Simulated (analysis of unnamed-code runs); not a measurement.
# Configuration coordinates: V_B in BN

A B vacancy (V_B) in BN (P6₃/mmc), charge −1, in a supercell of 128 atoms. The excited state was held by fixing the occupations (ΔSCF, PBEsol). Points are runs on the straight line between the two relaxed structures, lines harmonic fits. The two panels have one scale, with a break between them.

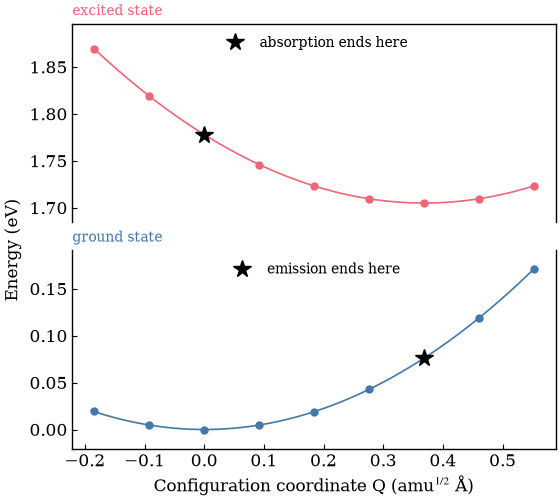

The two minima lie 0.37 amu¹ᐟ² Å apart, and the upper one is 1.71 eV higher. Absorption, straight up from the ground state's minimum, takes 1.78 eV and emission gives back 1.63 eV, so the Stokes shift is 0.15 eV. The zero-phonon line between the minima is at 1.71 eV. The curvatures amount to vibrations of 68 meV below and 67 meV above; with the relaxation energies of 0.08 and 0.07 eV this gives Huang–Rhys factors of 1.1 and 1.1. The diagram follows a single effective mode.

Unless a measurement is named, the values are calculated.

Measured cost of this study's runs, whether or not they are used above, all on 4 threads of Arm Neoverse V1, shared host:

| run | level | formula | atoms | charge | k-mesh | cutoff | runs | wall time |
| --- | --- | --- | --- | --- | --- | --- | --- | --- |
| SCF | PBEsol | BN | 4 | 0 | 13×13×4 | 420 eV | 1 | 0.49 s |
| SCF | PBEsol | BN | 128 | 0 | 1×1×1 | 420 eV | 1 | 6.9 s |
| relaxation of atoms | PBEsol | BN | 128 | 0 | 1×1×1 | 420 eV | 2 | 8.2 to 42 s each |
| relaxation of atoms | PBEsol, spin-polarised | B63N64 | 127 | -1 | 1×1×1 | 420 eV | 1 | 2.8 min |
| write-host-input (post-processing) | PBEsol | BN | 4 | 0 | – | – | 2 | 0.34 to 0.36 s each |
| SCF | PBEsol | BN | 4 | 0 | 4×4×2 | 420 eV | 1 | 0.3 s |
| SCF and fields at the nuclei, from a saved state | PBEsol, spin-polarised | B63N64 | 127 | -1 | 1×1×1 | 420 eV | 1 | 32 s |
| SCF, from a saved state | PBEsol, spin-polarised | B63N64 | 127 | 0 | 1×1×1 | 420 eV | 1 | 67 s |
| SCF and bands | PBEsol | BN | 4 | 0 | 4×4×2 | 420 eV | 1 | 1 s |
| place-levels (post-processing) | PBEsol | B63N64 | 127 | 0 | – | – | 1 | 0.27 s |
| SCF, from a saved state | PBEsol, spin-polarised | B63N64 | 127 | -1 | 1×1×1 | 420 eV | 20 | 7.4 to 47 s each |
| relaxation of atoms, from a saved state | PBEsol, spin-polarised | B63N64 | 127 | -1 | 1×1×1 | 420 eV | 1 | 94 s |

Each time is that of one step. Some steps read the files of earlier runs, which need not all be listed here.
